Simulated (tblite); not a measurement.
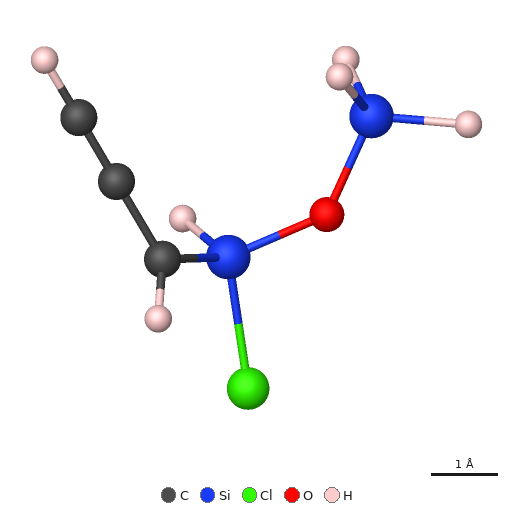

C3H6ClOSi2 (multiplicity 2), before the relaxation. A ball-and-stick model, seen at a tilt.

Method: GFN2-xTB geometry optimisation, gas phase (tblite 0.8.0).

```xyz
13

C    -2.8857    0.6868   -0.0544
C    -2.1071   -0.1282    0.3069
C    -1.1700   -1.1087    0.7704
Si    0.3985   -1.3104   -0.0830
Cl    1.0709   -3.1291    0.6104
O     1.5541   -0.2218    0.3333
Si    1.8962    1.3748    0.0610
H    -3.5954    1.4227   -0.3732
H    -1.4003   -1.7190    1.6317
H     0.2595   -1.4133   -1.5436
H     3.1825    1.7217    0.7026
H     0.8124    2.2090    0.6367
H     1.9798    1.6161   -1.3850
```

**What does the optimiser find from here?**

Over 114 geometry steps the energy falls by 9.79 kcal/mol. The largest move after the best rigid fit is that of Cl5, 1.01 Å. Largest moves by element: Cl 1.01 Å, O 0.83 Å, H 0.80 Å, C 0.42 Å, Si 0.22 Å. Near-neighbour distances that change, for instance: C2–C3 1.433 → 1.359 Å, C3–Si4 1.797 → 1.865 Å, Si4–Cl5 2.059 → 2.016 Å, C1–C2 1.184 → 1.218 Å. Bond angles that change, for instance: Si4–O6–Si7 138.0° → 159.4°, O6–Si4–H10 111.4° → 103.9°, O6–Si7–H13 109.4° → 103.2°. Among other motions, groups turn about Si4–O6 by about 130°, O6–Si7 by about 115°, C3–Si4 by about 55°.

History of the run:

```csv
step,"E − E(0), kcal/mol"
0,0.00
1,4.34
2,-5.55
3,-6.11
4,-6.61
5,-7.02
6,-7.24
7,-7.42
8,-7.60
9,-7.80
10,-7.95
15,-8.28
21,-8.47
26,-8.66
32,-8.94
37,-9.10
43,-9.36
48,-9.47
54,-9.55
59,-9.59
65,-9.61
70,-9.63
76,-9.64
81,-9.65
87,-9.65
92,-9.67
98,-9.73
103,-9.77
109,-9.79
114,-9.79
```

Final geometry:

```xyz
13

C    -2.6466    0.9121    0.2109
C    -2.0229   -0.1212    0.3710
C    -1.2930   -1.2552    0.5429
Si    0.4406   -1.4718   -0.1104
Cl    1.5057   -2.4969    1.2611
O     1.1349   -0.0377   -0.3649
Si    1.7171    1.4471   -0.0530
H    -3.1998    1.7925    0.0738
H    -1.7832   -2.0773    1.0451
H     0.5422   -2.1433   -1.4002
H     2.8739    1.2881    0.8255
H     0.6523    2.2150    0.5878
H     2.0742    1.9492   -1.3759
```

After the run, drawn alike:

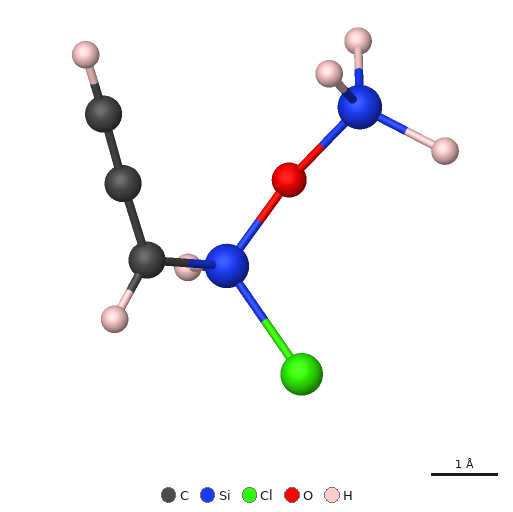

Run time: the GFN2-xTB geometry optimisation behind this (13 atoms in its input) took 0.98 s (wall time) on one thread of Arm Neoverse V1, with a peak memory of 0.17 GiB. The host was shared with other jobs.
